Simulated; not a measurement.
**CH$_{5}$AlNO (SMILES C[NH][Al][OH]) (doublet): density, localisation and related maps**

```xyz
9

C    -2.1688   -0.8611    1.0553
Al   -1.1903   -1.4915   -1.6290
N    -1.9677   -1.7998   -0.0455
O    -0.5646    0.0642   -2.0106
H    -1.7622    0.1168    0.7832
H    -3.2303   -0.7140    1.2911
H    -1.6586   -1.1776    1.9737
H    -2.3298   -2.7200    0.1650
H    -0.5790    0.8359   -1.4421
```

Geometry: B3LYP-D3(BJ)/6-311G**.

These are results of isolated molecule in a Gaussian basis; Kohn-Sham density functional theory, functional PBE0, not measurements.

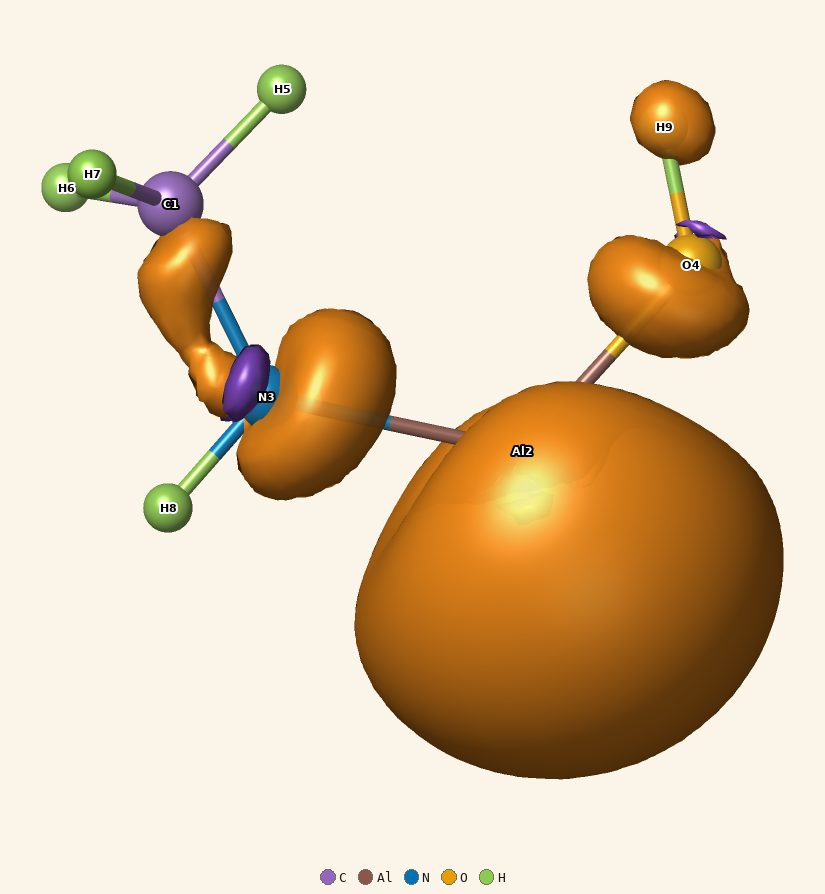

Figure 1. Isosurfaces of the spin density at +0.015 (orange) and −0.015 e/Å³ (purple), seen across its widest extent.

Describe the spin distribution.

Answer. The unpaired spin (1 electron) lies mostly on Al2 (about 0.9), in electrons by Hirshfeld's partition.

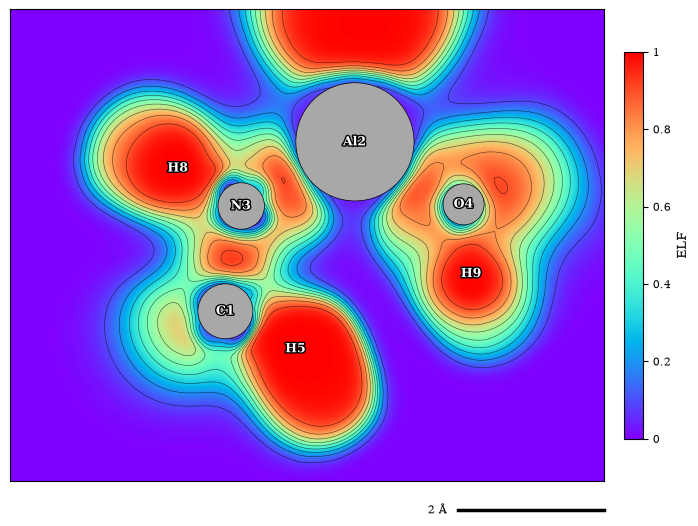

Figure 2. Electron localisation function on the plane of atoms Al2, N3 and H8. Grey discs cover the atomic cores.

Read the bonding off the picture.

Answer.
- Atoms in the plane: C, Al, N, O and H.
- C–N (1.46 Å): the ELF peaks at about 0.90 between the atoms; a covalent bond.
- Al–O (1.72 Å): the ELF peaks at about 0.85 in the valence shell of O, 0.6 Å from its nucleus, and is about 0.40 at the midpoint.
- Al–N (1.79 Å): the ELF peaks at about 0.90 in the valence shell of N, 0.7 Å from its nucleus, and is about 0.65 at the midpoint.
- O–H (0.96 Å): the ELF climbs to about 1 towards the hydrogen, as it does in any bond to H; a covalent bond by its length.
- N–H (1.01 Å): the ELF climbs to about 1 towards the hydrogen: a covalent bond by its length.
- The ELF also peaks beside O4, away from the bonds: non-bonding electrons, paired or unpaired.

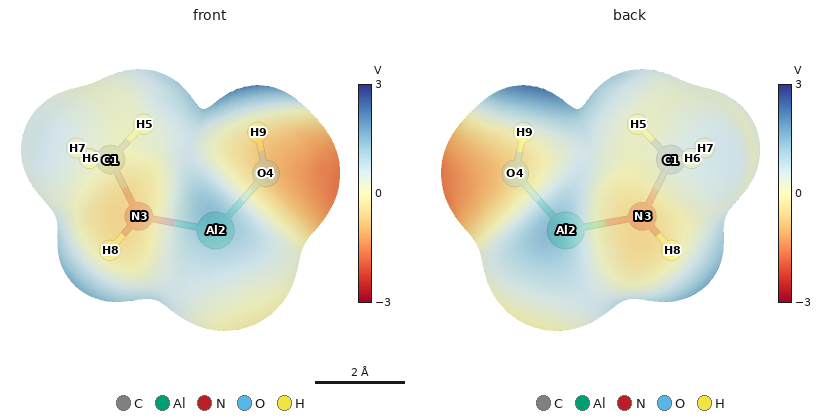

Figure 3. The molecular electrostatic potential painted on the density surface at 0.002 e/bohr³, seen from the front and from behind; red is negative and blue positive.

Which sites attract a positive test charge, and which a negative one?

Answer. A positive charge is drawn to the negative regions and a negative charge to the positive ones. The most negative region (about −1.6 V) lies over O4, the most positive (about +2.2 V) over H9. O4 is a likely acceptor of a hydrogen bond.

How polar is the molecule by this calculation?

Answer. Its dipole moment is 1.93 D.

The run behind this (9 atoms in its input) took 7.2 s (wall time) on 2 threads of Arm Neoverse V2. The command was `dft run input.yaml --threads 2 --pin off --max-ram 4350MiB --events-out events.jsonl --progress --plain --runs-dir runs`. The host was shared, and the program was a development build.
